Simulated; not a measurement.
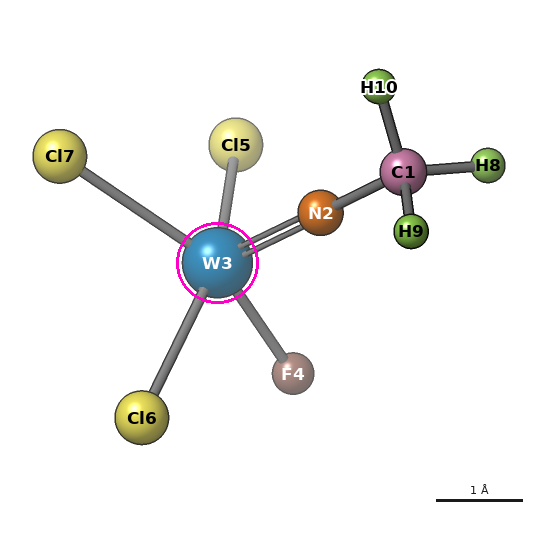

Orthographic view. Distant atoms are faded towards the background colour. Charge 0, singlet. Computed geometry: PBE-D4/def2-SVP optimisation. No frequency run is at hand to confirm it as a minimum.

Name the neighbours of the circled atom.

Answer. The circled atom is W3; it is bonded to N2, F4, Cl5, Cl6, Cl7.

Which atom is farthest from the viewer?

Answer. Cl5, 2.7 Å behind the mean position.

What is the shortest path along bonds from the circled atom to H10?

Answer. W3–N2–C1–H10, 3 bonds; through space the two are 3.67 Å apart.

Of N2 and W3, which is nearer the viewer?

Answer. N2; the bond to W3 points away from the viewer, so it looks shorter than its 1.72 Å.

Cost: the calculation behind this (10 atoms in its input) needed 74 s of wall time on 2 threads of AMD EPYC 7R13. The host was shared, so the time is rough. The program was a development build.
